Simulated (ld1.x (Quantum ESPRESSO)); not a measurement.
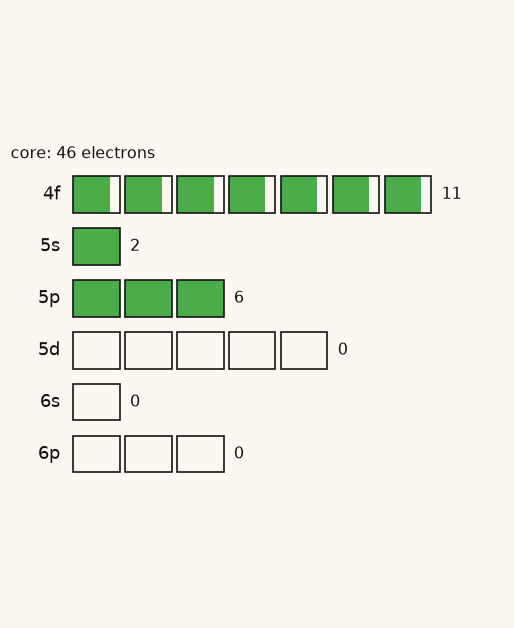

Fig. 1: The valence shells of the reference configuration: a box for each of the 2l + 1 orbitals, shaded by the share of the shell that is filled, with the electron count at the right.

**Er: pseudopotential generation**

Erbium (Er, Z = 68), core [Kr] 4d10, reference valence 4f11 5s2 5p6 5d0 6s0 6p0 (an ion of charge +3), valence charge 22. Level asked for: RRKJ potential, LDA (PZ), fully relativistic, made with ld1.x (Quantum ESPRESSO) 7.5.

## Input file
```
 &input
   title='Er', zed=68., rel=2, dft='PZ', iswitch=3,
   config='[Xe] 4f11 5d0 6s0 6p0', rel_dist='average',
   nld=7, rlderiv=3.15, eminld=-8.0, emaxld=5.0, deld=0.04
 /
 &inputp
   pseudotype=2, tm=.false., rho0=0.02, lloc=0,
   nlcc=.true., new_core_ps=.true.,
   file_pseudopw='Er.UPF', file_wfcaegen='ae.wfc', file_wfcncgen='nc.wfc', file_beta='beta', file_chi='chi'
 /
4
5P  2  1   6.00   0.00  1.30  1.30  0.0
5D  3  2   0.00   0.00  2.90  2.90  0.0
4F  4  3  11.00   0.00  0.65  0.65  0.0
5S  1  0   2.00   0.00  1.15  1.15  0.0
 &test
   configts(1)='4f11 5s2 5p6 5d0 6s0 6p0'
 /
```

Hardware: 1 CPU thread, shared host.

Launched with:
```bash
ld1.x < Er.in > Er.out
```

## Output
```
     Program LD1 v.7.5
     --------------------------- All-electron run ----------------------------

     Er
     dirac relativistic calculation

     atomic number is 68.00
     dft =PZ   lsd =0 sic =0 latt =0  beta=0.20 tr2=1.0E-14
     Exchange-correlation= PZ
                           (   1   1   0   0   0   0   0)
     mesh =1267 r(mesh) = 100.03222 a.u. xmin = -7.00 dx = 0.01250
     1 Ry =  13.60569312 eV, c = 137.03599908

     n l j   nl                  e(Ry)          e(Ha)          e(eV)
     Spin orbit split results
     1 0 0.5 1S 1( 2.00)     -4210.7611     -2105.3806    -57290.3237
     2 0 0.5 2S 1( 2.00)      -709.1175      -354.5587     -9648.0350
     2 1 0.5 2P 1( 2.00)      -675.7342      -337.8671     -9193.8326
     2 1 1.5 2P 1( 4.00)      -608.4215      -304.2108     -8277.9968
     3 0 0.5 3S 1( 2.00)      -160.7848       -80.3924     -2187.5893
     3 1 0.5 3P 1( 2.00)      -146.1124       -73.0562     -1987.9603
     3 1 1.5 3P 1( 4.00)      -131.9811       -65.9906     -1795.6947
     4 0 0.5 4S 1( 2.00)       -33.6533       -16.8266      -457.8760
     4 1 0.5 4P 1( 2.00)       -27.7905       -13.8953      -378.1094
     4 1 1.5 4P 1( 4.00)       -24.5872       -12.2936      -334.5263
     3 2 1.5 3D 1( 4.00)      -106.8091       -53.4045     -1453.2112
     3 2 2.5 3D 1( 6.00)      -103.7184       -51.8592     -1411.1605
     5 0 0.5 5S 1( 2.00)        -6.0370        -3.0185       -82.1378
     5 1 0.5 5P 1( 2.00)        -4.3974        -2.1987       -59.8298
     5 1 1.5 5P 1( 4.00)        -3.9607        -1.9804       -53.8882
     4 2 1.5 4D 1( 4.00)       -14.9193        -7.4597      -202.9876
     4 2 2.5 4D 1( 6.00)       -14.3356        -7.1678      -195.0457
     4 3 2.5 4F 1( 4.71)        -2.6742        -1.3371       -36.3849
     4 3 3.5 4F 1( 6.29)        -2.5889        -1.2944       -35.2236
     5 2 1.5 5D 1( 0.00)        -1.8746        -0.9373       -25.5055
     5 2 2.5 5D 1( 0.00)        -1.8352        -0.9176       -24.9688
     6 0 0.5 6S 1( 0.00)        -1.7381        -0.8691       -23.6484
     6 1 0.5 6P 1( 0.00)        -1.3448        -0.6724       -18.2965
     6 1 1.5 6P 1( 0.00)        -1.2684        -0.6342       -17.2572
     Averaged results
     1 0     1S 1( 2.00)     -4210.7611     -2105.3806    -57290.3237
     2 0     2S 1( 2.00)      -709.1175      -354.5587     -9648.0350
     2 1     2P 1( 6.00)      -630.8591      -315.4296     -8583.2754
     3 0     3S 1( 2.00)      -160.7848       -80.3924     -2187.5893
     3 1     3P 1( 6.00)      -136.6915       -68.3458     -1859.7833
     4 0     4S 1( 2.00)       -33.6533       -16.8266      -457.8760
     4 1     4P 1( 6.00)       -25.6550       -12.8275      -349.0540
     3 2     3D 1(10.00)      -104.9547       -52.4773     -1427.9808
     5 0     5S 1( 2.00)        -6.0370        -3.0185       -82.1378
     5 1     5P 1( 6.00)        -4.1063        -2.0531       -55.8687
     4 2     4D 1(10.00)       -14.5691        -7.2845      -198.2224
     4 3     4F 1(11.00)        -2.6255        -1.3127       -35.7213
     5 2     5D 1( 0.00)        -1.8510        -0.9255       -25.1835
     6 0     6S 1( 0.00)        -1.7381        -0.8691       -23.6484
     6 1     6P 1( 0.00)        -1.2938        -0.6469       -17.6036

     final scf error:  4.8E-15 reached in  30 iterations

     Etot =  -26179.557103 Ry,  -13089.778552 Ha, -356191.020043 eV

     Ekin =   28895.126325 Ry,   14447.563163 Ha,  393138.221530 eV
     Encl =  -64642.417085 Ry,  -32321.208542 Ha, -879504.889581 eV
     Eh   =   10107.473315 Ry,    5053.736658 Ha,  137519.180176 eV
     Exc  =    -539.739659 Ry,    -269.869830 Ha,   -7343.532168 eV

     normalization and overlap integrals

     s(1S/1S) =  1.000000  <r> =   0.0204  <r2> =    0.0006  r(max) =   0.0128
     s(2S/2S) =  1.000000  <r> =   0.0859  <r2> =    0.0088  r(max) =   0.0738
     s(2P/2P) =  1.000000  <r> =   0.0715  <r2> =    0.0063  r(max) =   0.0553
     s(2P/2P) =  1.000000  <r> =   0.0788  <r2> =    0.0076  r(max) =   0.0611
     s(3S/3S) =  1.000000  <r> =   0.2251  <r2> =    0.0581  r(max) =   0.2081
     s(3P/3P) =  1.000000  <r> =   0.2148  <r2> =    0.0537  r(max) =   0.1955
     s(3P/3P) =  1.000000  <r> =   0.2285  <r2> =    0.0606  r(max) =   0.2081
     s(4S/4S) =  1.000000  <r> =   0.5079  <r2> =    0.2916  r(max) =   0.4750
     s(4P/4P) =  1.000000  <r> =   0.5167  <r2> =    0.3042  r(max) =   0.4750
     s(4P/4P) =  1.000000  <r> =   0.5483  <r2> =    0.3423  r(max) =   0.5056
     s(3D/3D) =  1.000000  <r> =   0.2013  <r2> =    0.0477  r(max) =   0.1641
     s(3D/3D) =  1.000000  <r> =   0.2056  <r2> =    0.0496  r(max) =   0.1683
     s(5S/5S) =  1.000000  <r> =   1.2288  <r2> =    1.6978  r(max) =   1.0975
     s(5P/5P) =  1.000000  <r> =   1.3668  <r2> =    2.1154  r(max) =   1.1978
     s(5P/5P) =  1.000000  <r> =   1.4629  <r2> =    2.4216  r(max) =   1.2751
     s(4D/4D) =  1.000000  <r> =   0.5760  <r2> =    0.3854  r(max) =   0.5056
     s(4D/4D) =  1.000000  <r> =   0.5871  <r2> =    0.4003  r(max) =   0.5184
     s(4F/4F) =  1.000000  <r> =   0.7595  <r2> =    0.7501  r(max) =   0.4993
     s(4F/4F) =  1.000000  <r> =   0.7722  <r2> =    0.7775  r(max) =   0.5056
     s(5D/5D) =  1.000000  <r> =   2.0437  <r2> =    4.8086  r(max) =   1.6998
     s(5D/5D) =  1.000000  <r> =   2.0840  <r2> =    4.9963  r(max) =   1.7211
     s(6S/6S) =  1.000000  <r> =   2.9267  <r2> =    9.5476  r(max) =   2.6993
     s(6P/6P) =  1.000000  <r> =   3.3819  <r2> =   12.7940  r(max) =   3.0972
     s(6P/6P) =  1.000000  <r> =   3.5597  <r2> =   14.1744  r(max) =   3.2969

     ------------------------ End of All-electron run ------------------------

     --------------------- Generating NC pseudopotential ---------------------

      Generating local pot.: lloc=0, matching radius rcloc =   1.1500

      Computing core charge for nlcc:

       r > 0.68 : true rho core
      Core charge pseudized with two Bessel functions
      Integrated core pseudo-charge :  27.18

     Fully relativistic calculation: |psi|^2

     Wfc 5P LC norm =  0.99974424 SC norm =  0.00025574 missing  0.00000002

     Wfc 5P LC norm =  0.99977555 SC norm =  0.00022436 missing  0.00000008

     Wfc 5D LC norm =  0.99988865 SC norm =  0.00011125 missing  0.00000009

     Wfc 5D LC norm =  0.99989295 SC norm =  0.00010546 missing  0.00000159

     Wfc 4F LC norm =  0.99932493 SC norm =  0.00067507 missing  0.00000000

     Wfc 4F LC norm =  0.99934004 SC norm =  0.00065994 missing  0.00000002

      Wfc   5P  rcut= 1.291  Estimated cut-off energy=      105.11 Ry
     l=   1 Node at 0.32238535
      This function has    1 nodes for 0 < r <    1.291

 %%%%%%%%%%%%%%%%%%%%%%%%%%%%%%%%%%%%%%%%%%%%%%%%%%%%%%%%%%%%%%%%%%%%%%%%%%%%%%
     Error in routine compute_phi (1):
     phi has nodes before r_c
 %%%%%%%%%%%%%%%%%%%%%%%%%%%%%%%%%%%%%%%%%%%%%%%%%%%%%%%%%%%%%%%%%%%%%%%%%%%%%%

     stopping ...
```

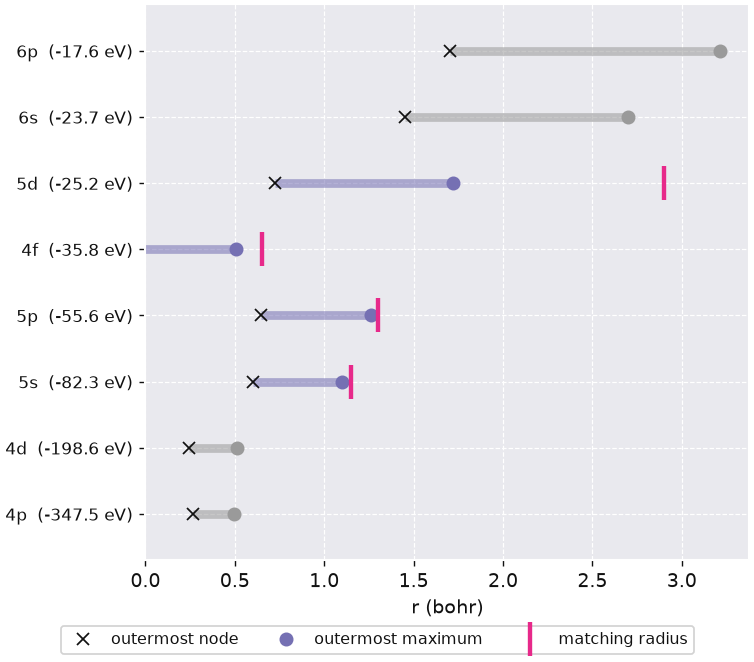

Fig. 2: Outer shells of the all-electron reference atom: each bar runs from the outermost node (or the nucleus) to the outermost maximum of u(r); the tick is the radius chosen for the pseudo-wave. Shells without a tick have no pseudo-wave of their own. Levels, nodes and maxima are from ld1.x, scalar-relativistic.

- Radii against the shells: 5s: 1.15 bohr, outside the maximum; 5p: 1.30 bohr, outside the maximum; 4f: 0.65 bohr, outside the maximum; 5d: 2.90 bohr, outside the maximum.

## Outcome

```
quantity                value
 outcome  ended with an error
```

## What went wrong

The generator stopped with the message “compute_phi: phi has nodes before r_c”. In words: the RRKJ expansion in Bessel functions gave a pseudo-wave with a node inside its radius.

The run behind this lasted 0.18 s of wall time on one thread (processor not recorded).
